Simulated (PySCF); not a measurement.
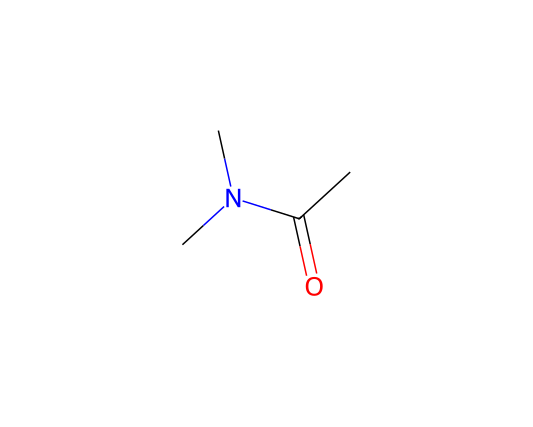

The computed structure is the end point of a GFN2-xTB optimisation. No frequency run is at hand to confirm it as a minimum. Level of theory: CAM-B3LYP/def2-SVPD, gas phase (PySCF 2.14.0). Excitations: vertical, linear response.

### Estimate the HOMO energy (Kohn–Sham orbital).

−8.33 eV.

### Estimate the dipole moment.

4.07 D.

### What is the lowest vertical singlet excitation?

5.81 eV.

### What is the brightest of the 8 lowest singlets?

7.10 eV.

The TDDFT CAM-B3LYP/def2-SVPD run behind this (15 atoms in its input) took 32 s (wall time) on one thread (processor not recorded).
